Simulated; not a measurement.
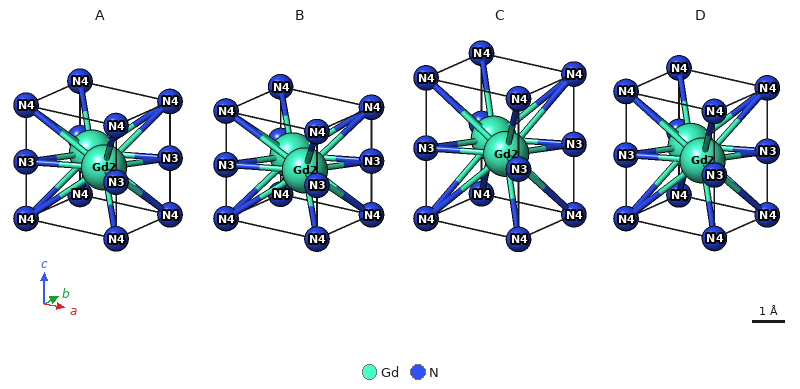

4 geometries from one relaxation of a crystal of GdN (a generated structure, set up in P6/mmm) (coarse preliminary run), in shuffled order. The picture is a ball-and-stick view of the cell of the calculation, seen slightly off an axis.

Theory: DFT PBE, scalar-relativistic, plane waves, PAW. Set-up: plane-wave cutoff 420 eV; k-point mesh 6 × 6 × 4; occupations gaussian; smearing width 0.1 eV; collinear spin; cell and atoms relaxed; force threshold 0.04 eV/Å; at most 70 steps.

Q: Order the frames from highest to lowest energy.

A: C, D, A, B. They are steps 0, 2, 4, 8, at +1.103 eV per cell of the calculation, +0.408 eV per cell of the calculation, +97.9 meV per cell of the calculation relative to the last. The energy falls by 1.103 eV per cell of the calculation in 7 accepted moves (8 points after the start). All forces vanish by symmetry, so only the cell relaxes. Pressure: −9.26 GPa at the start and −0.21 GPa at the end. The SCF was repeated once at an unchanged geometry on a basis and grid sized afresh for the cell, which shifted the energy by 9.7 meV per cell of the calculation at most. No atom moves by more than 0.005 Å relative to the cell. The volume changes by −26.1 %, with a = b 4.719 → 4.641 Å (−1.7 %), c 4.514 → 3.450 Å (−23.6 %). Some distances before and after: Gd–Gd 4.514 → 3.450 Å, N–N 2.257 → 1.725 Å, Gd–N 3.538 → 3.187 Å, Gd–N 2.725 → 2.680 Å. The space group stays P6/mmm (No. 191).

The PBE cell relaxation behind this (4 atoms in its input) took 5.3 min of wall time on one thread of Intel Xeon at 2.5 GHz (Skylake/Cascade Lake), with a peak memory of 0.46 GiB. Command: `dft run input.yaml --threads 1 --pin off --max-ram 2560MiB --backend cpu --events-out ev --progress --plain --runs-dir out`. The host was shared, and the program was a development build.
